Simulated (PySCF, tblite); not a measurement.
# C7H13S−: metal-cation adducts, part 3 of 4

tblite 0.8.0 and PySCF 2.14.0. Atoms count from 0.

## (15) Single point (C₇H₁₃NaS): M06-2X/ma-def2-SVP

Geometry: GFN2-xTB.

What the job is given:

```
{"job": {"kind": "sp", "xc": "M06-2X", "basis": "ma-def2-SVP", "grid": 3}, "charge": 0, "multiplicity": 1}
C     -1.227875    -0.021288     1.440557
C     -0.581969     0.026560     0.052059
C     -0.617215    -1.372418    -0.562523
C     -1.376385     0.976294    -0.854447
C      0.824589     0.595071     0.207200
C      2.030183     0.123247    -0.552828
C      1.972388    -0.058455     0.933358
S      1.897185    -1.660357     1.714027
H     -0.676279    -0.706370     2.079780
H     -2.259513    -0.360385     1.373267
H     -1.216124     0.963576     1.902912
H     -0.013256    -2.060555     0.025834
H     -0.256422    -1.359376    -1.589926
H     -1.641778    -1.738615    -0.569238
H     -1.450946     1.966108    -0.408847
H     -0.891550     1.072693    -1.824291
H     -2.383447     0.594920    -1.008199
H      0.784617     1.671166     0.363243
H      1.924867    -0.766290    -1.163768
H      2.709977     0.860738    -0.961972
H      2.592636     0.605338     1.529769
Na     3.394149    -3.068669     0.290576
```

Log:

```text
coarse grid: 80824 points
cycle   1  E = -834.4423084162  dE =  1.320e+00  |g| = 4.316e-01  |ddm| = 1.765e+01
cycle   2  E = -834.4643240373  dE = -2.202e-02  |g| = 3.805e-01  |ddm| = 1.565e+01
cycle   3  E = -834.5112152125  dE = -4.689e-02  |g| = 5.294e-02  |ddm| = 1.040e+01
cycle   4  E = -834.5119336310  dE = -7.184e-04  |g| = 2.808e-02  |ddm| = 8.802e-01
cycle   5  E = -834.5121348004  dE = -2.012e-04  |g| = 4.545e-03  |ddm| = 2.207e-01
cycle   6  E = -834.5121409848  dE = -6.184e-06  |g| = 1.531e-03  |ddm| = 4.607e-02
final grid: 263312 points
cycle   7  E = -834.5122854844  dE = -6.710e-06  |g| = 3.216e-03  |ddm| = 8.820e-02
cycle   8  E = -834.5122851179  dE =  3.665e-07  |g| = 3.507e-03  |ddm| = 2.867e-02
cycle   9  E = -834.5122884109  dE = -3.293e-06  |g| = 3.150e-04  |ddm| = 1.299e-02
cycle  10  E = -834.5122884381  dE = -2.722e-08  |g| = 7.863e-05  |ddm| = 5.400e-03
cycle  11  E = -834.5122884411  dE = -2.990e-09  |g| = 2.589e-05  |ddm| = 1.499e-03
converged SCF energy = -834.5122884411
```

Run time: 1.9 min. Hardware: 1 thread of Intel Xeon at 2.50GHz, shared host; peak memory 0.78 GiB.

## (16) Metal-cation adducts: M06-2X/ma-def2-SVP

This step combines the energies above: geometries from GFN2-xTB, zero-point and thermal terms from GFN2-xTB.

What the job is given:

```
{"job": {"kind": "mc", "partners": ["Ca2+", "Mg2+", "Na+"], "level": {"xc": "M06-2X", "basis": "ma-def2-SVP", "grid": 3}}, "charge": -1, "multiplicity": 1}
C     -1.089414    -0.093990     1.447768
C     -0.595896     0.074880     0.006832
C     -0.637620    -1.287628    -0.681913
C     -1.506131     1.053433    -0.750711
C      0.812727     0.649557     0.072735
C      1.939849     0.231034    -0.832753
C      2.001951    -0.094214     0.637205
S      1.962109    -1.751504     1.263200
H     -0.425383    -0.793655     1.951972
H     -2.106248    -0.485966     1.474063
H     -1.066807     0.856764     1.980322
H      0.104345    -1.936369    -0.212779
H     -0.420993    -1.199969    -1.745969
H     -1.624939    -1.736245    -0.569720
H     -1.548650     2.018182    -0.244811
H     -1.132220     1.214123    -1.761514
H     -2.519529     0.656920    -0.817965
H      0.792840     1.713818     0.314814
H      1.772450    -0.589680    -1.513036
H      2.585854     1.004136    -1.238937
H      2.683866     0.530258     1.220255
```

Output (the driver's rows laid out field by field):

```text
metal-cation adducts, M06-2X/ma-def2-SVP // GFN2-xTB

row 1
  formula                 C7H13CaS
  charge                  1
  multiplicity            1
  smiles                  CC(C)(C)[C@@H]1C[C@@H]1[S-].[Ca+2]
  kept                    yes
  pieces                  1
  point_group             C1
  partner                 Ca2+
  start_atom              7
  bound_to                7 S 2.488
  nearest                 7 S 2.488
  parent_bonds_kept       yes
  electronic              1229.55
  enthalpy                1228.89
  free_energy             1195.46
  partner_charge          1.791

row 2
  formula                 C7H13MgS
  charge                  1
  multiplicity            1
  smiles                  CC(C)(C)[C@@H]1C[C@@H]1[S-].[Mg+2]
  kept                    yes
  pieces                  1
  point_group             C1
  partner                 Mg2+
  start_atom              7
  bound_to                7 S 2.254
  nearest                 7 S 2.254
  parent_bonds_kept       yes
  electronic              1490.09
  enthalpy                1490.0
  free_energy             1456.71
  partner_charge          1.439

row 3
  formula                 C7H13NaS
  charge                  0
  multiplicity            1
  smiles                  CC(C)(C)[C@@H]1C[C@@H]1[S-].[Na+]
  kept                    yes
  pieces                  1
  point_group             C1
  partner                 Na+
  start_atom              7
  bound_to                7 S 2.5
  nearest                 7 S 2.5
  parent_bonds_kept       yes
  electronic              541.94
  enthalpy                538.06
  free_energy             508.95
  partner_charge          0.777
```

Run time: 9.3 min. Hardware: 1 thread of Intel Xeon at 2.50GHz, shared host.

Some single points behind these values are not shown above.

Energy given off on binding (kJ/mol, gas phase, 298 K for the thermal columns):

```csv
partner,nearest atom,electronic,enthalpy,free energy
Ca2+,"S7, 2.49 Å",1229.5,1228.9,1195.5
Mg2+,"S7, 2.25 Å",1490.1,1490.0,1456.7
Na+,"S7, 2.50 Å",541.9,538.1,508.9
```

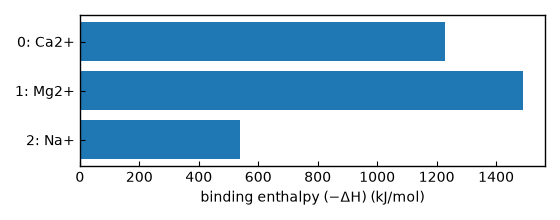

Energy given off on binding, as enthalpies.

## (17) Single point (C₇H₁₃S−): M06/def2-SV(P)

Geometry: GFN2-xTB.

The job, as its differences from that of step 16:

```diff
@@ -1,2 +1,2 @@
-{"job": {"kind": "mc", "partners": ["Ca2+", "Mg2+", "Na+"], "level": {"xc": "M06-2X", "basis": "ma-def2-SVP", "grid": 3}}, "charge": -1, "multiplicity": 1}
+{"job": {"kind": "sp", "xc": "M06", "basis": "def2-SV(P)", "grid": 2}, "charge": -1, "multiplicity": 1}
 C     -1.089414    -0.093990     1.447768
```

Log:

```text
coarse grid: 74712 points
cycle   1  E = -672.0271734025  dE =  9.894e-01  |g| = 6.416e-01  |ddm| = 4.566e+00
cycle   2  E = -671.9973209922  dE =  2.985e-02  |g| = 7.369e-01  |ddm| = 4.654e+00
cycle   3  E = -672.1631547461  dE = -1.658e-01  |g| = 6.560e-02  |ddm| = 3.247e+00
cycle   4  E = -672.1638127936  dE = -6.580e-04  |g| = 4.339e-02  |ddm| = 1.729e-01
cycle   5  E = -672.1642709196  dE = -4.581e-04  |g| = 8.485e-03  |ddm| = 8.069e-02
cycle   6  E = -672.1642889892  dE = -1.807e-05  |g| = 3.216e-03  |ddm| = 2.721e-02
cycle   7  E = -672.1642917400  dE = -2.751e-06  |g| = 8.002e-04  |ddm| = 7.232e-03
final grid: 160040 points
cycle   8  E = -672.1652645301  dE = -6.410e-06  |g| = 1.503e-03  |ddm| = 2.050e-02
cycle   9  E = -672.1652643779  dE =  1.522e-07  |g| = 1.739e-03  |ddm| = 6.255e-03
cycle  10  E = -672.1652651638  dE = -7.859e-07  |g| = 2.041e-04  |ddm| = 2.898e-03
cycle  11  E = -672.1652651740  dE = -1.022e-08  |g| = 6.349e-05  |ddm| = 5.916e-04
cycle  12  E = -672.1652651750  dE = -1.000e-09  |g| = 2.843e-05  |ddm| = 2.095e-04
converged SCF energy = -672.1652651750
```

Wall time 41 s (1 thread of Intel Xeon at 2.50GHz, shared host); peak memory 0.6 GiB.

## (18) Single point (C₇H₁₃CaS+): M06/def2-SV(P)

Geometry: GFN2-xTB.

What the job is given:

```
{"job": {"kind": "sp", "xc": "M06", "basis": "def2-SV(P)", "grid": 2}, "charge": 1, "multiplicity": 1}
C     -1.186619    -0.051602     1.476925
C     -0.529291    -0.030679     0.092413
C     -0.579232    -1.450979    -0.489770
C     -1.325564     0.882729    -0.852881
C      0.855147     0.606315     0.240779
C      2.084748     0.286593    -0.557996
C      2.075139     0.040845     0.925857
S      2.166823    -1.575834     1.698436
H     -0.617335    -0.676199     2.164258
H     -2.198050    -0.442799     1.408326
H     -1.240244     0.951133     1.890745
H     -0.256975    -2.195692     0.255263
H      0.000187    -1.532795    -1.422141
H     -1.617075    -1.672173    -0.735874
H     -1.367508     1.898134    -0.469884
H     -0.864763     0.907909    -1.838104
H     -2.346066     0.524696    -0.955857
H      0.732127     1.667051     0.446075
H      2.078126    -0.586430    -1.222631
H      2.682631     1.110478    -0.929347
H      2.665702     0.722554     1.529649
Ca     2.385498    -3.175534    -0.195040
```

Log:

```text
coarse grid: 82048 points
cycle   1  E = -1349.3350250957  dE =  1.354e+00  |g| = 5.621e-01  |ddm| = 5.076e+00
cycle   2  E = -1348.6334735580  dE =  7.016e-01  |g| = 1.448e+00  |ddm| = 3.159e+00
cycle   3  E = -1349.4275453510  dE = -7.941e-01  |g| = 2.640e-01  |ddm| = 2.656e+00
cycle   4  E = -1349.4482896881  dE = -2.074e-02  |g| = 8.414e-02  |ddm| = 5.284e-01
cycle   5  E = -1349.4503059182  dE = -2.016e-03  |g| = 2.513e-02  |ddm| = 1.506e-01
cycle   6  E = -1349.4504627805  dE = -1.569e-04  |g| = 8.664e-03  |ddm| = 3.943e-02
cycle   7  E = -1349.4504837576  dE = -2.098e-05  |g| = 1.848e-03  |ddm| = 1.561e-02
cycle   8  E = -1349.4504848510  dE = -1.093e-06  |g| = 1.027e-03  |ddm| = 5.903e-03
final grid: 173112 points
cycle   9  E = -1349.4518350013  dE = -1.130e-05  |g| = 2.366e-03  |ddm| = 3.045e-02
cycle  10  E = -1349.4518331081  dE =  1.893e-06  |g| = 3.459e-03  |ddm| = 8.380e-03
cycle  11  E = -1349.4518366646  dE = -3.557e-06  |g| = 3.078e-04  |ddm| = 5.264e-03
cycle  12  E = -1349.4518366887  dE = -2.408e-08  |g| = 1.263e-04  |ddm| = 5.996e-04
cycle  13  E = -1349.4518366931  dE = -4.424e-09  |g| = 3.520e-05  |ddm| = 2.440e-04
converged SCF energy = -1349.4518366931
```

Run time: 64 s. Hardware: 1 thread of Intel Xeon at 2.50GHz, shared host; peak memory 0.7 GiB.

## (19) Single point (Ca (+2)): M06/def2-SV(P)

Geometry: atom.

What the job is given:

```
{"job": {"kind": "sp", "xc": "M06", "basis": "def2-SV(P)", "grid": 2}, "charge": 2, "multiplicity": 1}
Ca     0.000000     0.000000     0.000000
```

Log:

```text
coarse grid: 7336 points
cycle   1  E = -676.7931776253  dE =  6.069e-01  |g| = 9.792e-02  |ddm| = 2.406e+00
cycle   2  E = -676.7963607400  dE = -3.183e-03  |g| = 1.022e-02  |ddm| = 1.525e-01
cycle   3  E = -676.7963941241  dE = -3.338e-05  |g| = 1.016e-04  |ddm| = 1.464e-02
cycle   4  E = -676.7963941271  dE = -2.941e-09  |g| = 2.650e-06  |ddm| = 1.274e-04
final grid: 13080 points
cycle   5  E = -676.7971049249  dE = -1.125e-08  |g| = 1.772e-05  |ddm| = 3.164e-04
cycle   6  E = -676.7971049250  dE = -9.982e-11  |g| = 1.715e-06  |ddm| = 2.732e-05
converged SCF energy = -676.7971049250
```

Run time: 0.38 s. Hardware: 1 thread of Intel Xeon at 2.50GHz, shared host.

## (20) Single point (C₇H₁₃MgS+): M06/def2-SV(P)

Geometry: GFN2-xTB.

What the job is given:

```
{"job": {"kind": "sp", "xc": "M06", "basis": "def2-SV(P)", "grid": 2}, "charge": 1, "multiplicity": 1}
C     -1.096576    -0.175196     1.469068
C     -0.518602    -0.039172     0.055522
C     -0.590071    -1.396581    -0.656416
C     -1.391206     0.933505    -0.757931
C      0.871822     0.605545     0.143033
C      2.118393     0.174217    -0.577849
C      2.079195     0.146166     0.921078
S      2.209613    -1.345526     1.904278
H     -0.549034    -0.919108     2.051475
H     -2.140091    -0.475522     1.418422
H     -1.045766     0.775722     1.992559
H     -0.254475    -2.225995     0.000468
H     -0.037590    -1.390315    -1.602955
H     -1.633032    -1.602748    -0.895009
H     -1.458107     1.897531    -0.262030
H     -0.974809     1.084605    -1.751017
H     -2.400341     0.545101    -0.863185
H      0.759313     1.685790     0.195507
H      2.132005    -0.797531    -1.088826
H      2.720147     0.928643    -1.068603
H      2.655281     0.908602     1.436091
Mg     1.932837    -2.846773     0.246221
```

Log:

```text
coarse grid: 80944 points
cycle   1  E = -871.7958484018  dE =  1.468e+00  |g| = 5.453e-01  |ddm| = 4.814e+00
cycle   2  E = -871.5959897321  dE =  1.999e-01  |g| = 8.833e-01  |ddm| = 2.684e+00
cycle   3  E = -871.8878376482  dE = -2.918e-01  |g| = 1.997e-01  |ddm| = 2.038e+00
cycle   4  E = -871.9014895519  dE = -1.365e-02  |g| = 5.078e-02  |ddm| = 3.834e-01
cycle   5  E = -871.9023422853  dE = -8.527e-04  |g| = 1.943e-02  |ddm| = 1.125e-01
cycle   6  E = -871.9024354984  dE = -9.321e-05  |g| = 7.498e-03  |ddm| = 3.354e-02
cycle   7  E = -871.9024549502  dE = -1.945e-05  |g| = 2.036e-03  |ddm| = 1.602e-02
cycle   8  E = -871.9024568663  dE = -1.916e-06  |g| = 9.609e-04  |ddm| = 6.083e-03
final grid: 171568 points
cycle   9  E = -871.9038994262  dE = -8.831e-06  |g| = 2.385e-03  |ddm| = 2.409e-02
cycle  10  E = -871.9038983991  dE =  1.027e-06  |g| = 3.115e-03  |ddm| = 7.531e-03
cycle  11  E = -871.9039011430  dE = -2.744e-06  |g| = 2.989e-04  |ddm| = 4.493e-03
cycle  12  E = -871.9039011741  dE = -3.107e-08  |g| = 1.352e-04  |ddm| = 7.241e-04
cycle  13  E = -871.9039011851  dE = -1.102e-08  |g| = 4.227e-05  |ddm| = 4.475e-04
cycle  14  E = -871.9039011872  dE = -2.129e-09  |g| = 1.764e-05  |ddm| = 2.153e-04
converged SCF energy = -871.9039011872
```

Wall time 65 s (1 thread of Intel Xeon at 2.50GHz, shared host); peak memory 0.67 GiB.

## (21) Single point (Mg (+2)): M06/def2-SV(P)

Geometry: atom.

What the job is given:

```
{"job": {"kind": "sp", "xc": "M06", "basis": "def2-SV(P)", "grid": 2}, "charge": 2, "multiplicity": 1}
Mg     0.000000     0.000000     0.000000
```

Log:

```text
coarse grid: 6232 points
cycle   1  E = -199.1621914323  dE =  8.067e-01  |g| = 1.377e-01  |ddm| = 1.795e+00
cycle   2  E = -199.1654883599  dE = -3.297e-03  |g| = 2.409e-02  |ddm| = 1.208e-01
cycle   3  E = -199.1655932627  dE = -1.049e-04  |g| = 8.372e-05  |ddm| = 1.882e-02
cycle   4  E = -199.1655932640  dE = -1.281e-09  |g| = 1.608e-06  |ddm| = 7.716e-05
final grid: 11536 points
cycle   5  E = -199.1658417358  dE = -2.260e-09  |g| = 1.940e-05  |ddm| = 1.040e-04
converged SCF energy = -199.1658417358
```

Run time: 0.26 s. Hardware: 1 thread of Intel Xeon at 2.50GHz, shared host.

## (22) Single point (C7H13NaS): M06/def2-SV(P)

Geometry: GFN2-xTB.

What the job is given:

```
{"job": {"kind": "sp", "xc": "M06", "basis": "def2-SV(P)", "grid": 2}, "charge": 0, "multiplicity": 1}
C     -1.227875    -0.021288     1.440557
C     -0.581969     0.026560     0.052059
C     -0.617215    -1.372418    -0.562523
C     -1.376385     0.976294    -0.854447
C      0.824589     0.595071     0.207200
C      2.030183     0.123247    -0.552828
C      1.972388    -0.058455     0.933358
S      1.897185    -1.660357     1.714027
H     -0.676279    -0.706370     2.079780
H     -2.259513    -0.360385     1.373267
H     -1.216124     0.963576     1.902912
H     -0.013256    -2.060555     0.025834
H     -0.256422    -1.359376    -1.589926
H     -1.641778    -1.738615    -0.569238
H     -1.450946     1.966108    -0.408847
H     -0.891550     1.072693    -1.824291
H     -2.383447     0.594920    -1.008199
H      0.784617     1.671166     0.363243
H      1.924867    -0.766290    -1.163768
H      2.709977     0.860738    -0.961972
H      2.592636     0.605338     1.529769
Na     3.394149    -3.068669     0.290576
```

Log:

```text
coarse grid: 80824 points
cycle   1  E = -834.2811480292  dE =  1.046e+00  |g| = 5.894e-01  |ddm| = 4.574e+00
cycle   2  E = -833.4762840587  dE =  8.049e-01  |g| = 1.239e+00  |ddm| = 3.380e+00
cycle   3  E = -834.3619055119  dE = -8.856e-01  |g| = 3.173e-01  |ddm| = 3.024e+00
cycle   4  E = -834.3948413714  dE = -3.294e-02  |g| = 7.055e-02  |ddm| = 5.471e-01
cycle   5  E = -834.3968562139  dE = -2.015e-03  |g| = 2.818e-02  |ddm| = 2.344e-01
cycle   6  E = -834.3970407640  dE = -1.846e-04  |g| = 1.049e-02  |ddm| = 4.635e-02
cycle   7  E = -834.3970717988  dE = -3.103e-05  |g| = 2.513e-03  |ddm| = 1.993e-02
cycle   8  E = -834.3970737048  dE = -1.906e-06  |g| = 1.139e-03  |ddm| = 6.808e-03
final grid: 171352 points
cycle   9  E = -834.3976217516  dE = -7.766e-06  |g| = 2.397e-03  |ddm| = 2.096e-02
cycle  10  E = -834.3976201191  dE =  1.633e-06  |g| = 3.441e-03  |ddm| = 8.462e-03
cycle  11  E = -834.3976233604  dE = -3.241e-06  |g| = 2.464e-04  |ddm| = 5.075e-03
cycle  12  E = -834.3976233746  dE = -1.416e-08  |g| = 7.686e-05  |ddm| = 4.513e-04
cycle  13  E = -834.3976233762  dE = -1.663e-09  |g| = 1.563e-05  |ddm| = 1.354e-04
converged SCF energy = -834.3976233762
```

Run time: 56 s. Hardware: 1 thread of Intel Xeon at 2.50GHz, shared host; peak memory 0.66 GiB.

## (23) Metal-cation adducts: M06/def2-SV(P)

This step combines the energies above: geometries from GFN2-xTB, zero-point and thermal terms from GFN2-xTB.

What the job is given:

```
{"job": {"kind": "mc", "partners": ["Ca2+", "Mg2+", "Na+"], "level": {"xc": "M06", "basis": "def2-SV(P)", "grid": 2}}, "charge": -1, "multiplicity": 1}
C     -1.089414    -0.093990     1.447768
C     -0.595896     0.074880     0.006832
C     -0.637620    -1.287628    -0.681913
C     -1.506131     1.053433    -0.750711
C      0.812727     0.649557     0.072735
C      1.939849     0.231034    -0.832753
C      2.001951    -0.094214     0.637205
S      1.962109    -1.751504     1.263200
H     -0.425383    -0.793655     1.951972
H     -2.106248    -0.485966     1.474063
H     -1.066807     0.856764     1.980322
H      0.104345    -1.936369    -0.212779
H     -0.420993    -1.199969    -1.745969
H     -1.624939    -1.736245    -0.569720
H     -1.548650     2.018182    -0.244811
H     -1.132220     1.214123    -1.761514
H     -2.519529     0.656920    -0.817965
H      0.792840     1.713818     0.314814
H      1.772450    -0.589680    -1.513036
H      2.585854     1.004136    -1.238937
H      2.683866     0.530258     1.220255
```

Output (the driver's rows laid out field by field):

```text
metal-cation adducts, M06/def2-SV(P) // GFN2-xTB

row 1
  formula                 C7H13CaS
  charge                  1
  multiplicity            1
  smiles                  CC(C)(C)[C@@H]1C[C@@H]1[S-].[Ca+2]
  kept                    yes
  pieces                  1
  point_group             C1
  partner                 Ca2+
  start_atom              7
  bound_to                7 S 2.488
  nearest                 7 S 2.488
  parent_bonds_kept       yes
  electronic              1285.09
  enthalpy                1284.44
  free_energy             1251.0
  partner_charge          1.801

row 2
  formula                 C7H13MgS
  charge                  1
  multiplicity            1
  smiles                  CC(C)(C)[C@@H]1C[C@@H]1[S-].[Mg+2]
  kept                    yes
  pieces                  1
  point_group             C1
  partner                 Mg2+
  start_atom              7
  bound_to                7 S 2.254
  nearest                 7 S 2.254
  parent_bonds_kept       yes
  electronic              1503.87
  enthalpy                1503.78
  free_energy             1470.49
  partner_charge          1.479

row 3
  formula                 C7H13NaS
  charge                  0
  multiplicity            1
  smiles                  CC(C)(C)[C@@H]1C[C@@H]1[S-].[Na+]
  kept                    yes
  pieces                  1
  point_group             C1
  partner                 Na+
  start_atom              7
  bound_to                7 S 2.5
  nearest                 7 S 2.5
  parent_bonds_kept       yes
  electronic              565.8
  enthalpy                561.92
  free_energy             532.81
  partner_charge          0.775
```

It took 3.8 min on 1 thread of Intel Xeon at 2.50GHz, shared host.

Some single points behind these values are not shown above.

Energy given off on binding (kJ/mol, gas phase, 298 K for the thermal columns):

```csv
partner,nearest atom,electronic,enthalpy,free energy
Ca2+,"S7, 2.49 Å",1285.1,1284.4,1251.0
Mg2+,"S7, 2.25 Å",1503.9,1503.8,1470.5
Na+,"S7, 2.50 Å",565.8,561.9,532.8
```

## (24) Single point (C7H13S−): M06-2X/pcseg-1

Geometry: GFN2-xTB.

The job, as its differences from that of step 23:

```diff
@@ -1,2 +1,2 @@
-{"job": {"kind": "mc", "partners": ["Ca2+", "Mg2+", "Na+"], "level": {"xc": "M06", "basis": "def2-SV(P)", "grid": 2}}, "charge": -1, "multiplicity": 1}
+{"job": {"kind": "sp", "xc": "M06-2X", "basis": "pcseg-1", "grid": 3}, "charge": -1, "multiplicity": 1}
 C     -1.089414    -0.093990     1.447768
```

Log:

```text
coarse grid: 74712 points
cycle   1  E = -672.4597131412  dE =  1.308e+00  |g| = 4.789e-01  |ddm| = 4.419e+00
cycle   2  E = -672.5002520560  dE = -4.054e-02  |g| = 3.799e-01  |ddm| = 1.809e+00
cycle   3  E = -672.5466772649  dE = -4.643e-02  |g| = 3.928e-02  |ddm| = 8.580e-01
cycle   4  E = -672.5470694342  dE = -3.922e-04  |g| = 2.089e-02  |ddm| = 8.342e-02
cycle   5  E = -672.5471784233  dE = -1.090e-04  |g| = 4.331e-03  |ddm| = 2.953e-02
cycle   6  E = -672.5471836922  dE = -5.269e-06  |g| = 9.866e-04  |ddm| = 7.779e-03
final grid: 245216 points
cycle   7  E = -672.5463070886  dE = -5.821e-06  |g| = 2.093e-03  |ddm| = 1.347e-02
cycle   8  E = -672.5463070670  dE =  2.160e-08  |g| = 2.211e-03  |ddm| = 5.614e-03
cycle   9  E = -672.5463083409  dE = -1.274e-06  |g| = 2.146e-04  |ddm| = 2.937e-03
cycle  10  E = -672.5463083531  dE = -1.217e-08  |g| = 6.820e-05  |ddm| = 5.143e-04
cycle  11  E = -672.5463083545  dE = -1.438e-09  |g| = 2.241e-05  |ddm| = 1.421e-04
converged SCF energy = -672.5463083545
```

Wall time 72 s (1 thread of Intel Xeon at 2.50GHz, shared host); peak memory 0.7 GiB.

(Part 3 of 4 ends here.)
